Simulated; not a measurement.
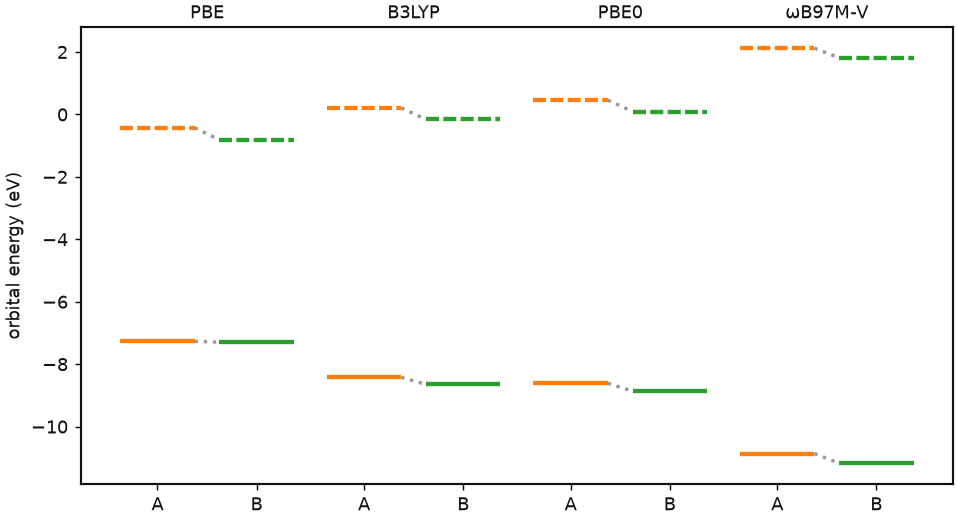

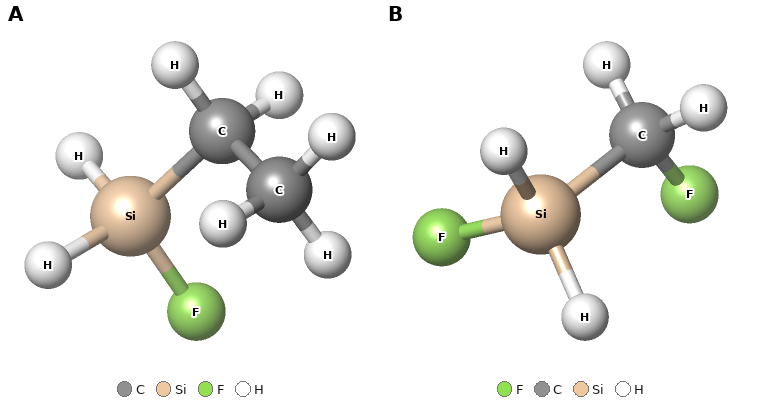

One change: A, C₂H₇FSi (SMILES CC[SiH2]F), becomes B, CH₄F₂Si (SMILES FC[SiH2]F). CH₃ on C is replaced by F. HOMO (solid) and LUMO (dashed) computed in def2-TZVPP at PBE0-D4/def2-TZVP geometries, both minima by their frequencies, gas phase. Empty levels above zero depend strongly on the basis.

> What does the change do to HOMO and LUMO?

PBE: the HOMO falls by 0.03 eV, the LUMO falls by 0.38 eV, and the separation goes from 6.84 to 6.48 eV. B3LYP: the HOMO falls by 0.23 eV, the LUMO falls by 0.37 eV, and the separation goes from 8.63 to 8.49 eV. PBE0: the HOMO falls by 0.25 eV, the LUMO falls by 0.36 eV, and the separation goes from 9.07 to 8.95 eV. ωB97M-V: the HOMO falls by 0.31 eV, the LUMO falls by 0.31 eV, and the separation goes from 12.99 to 12.99 eV.

> Do the functionals agree on the effect?

They agree on the direction for both levels; the HOMO shift lies between −0.31 and −0.03 eV and the LUMO shift between −0.38 and −0.31 eV, while the separations themselves differ by up to 6.5 eV between functionals.

Caveats: one conformer of each flexible molecule.
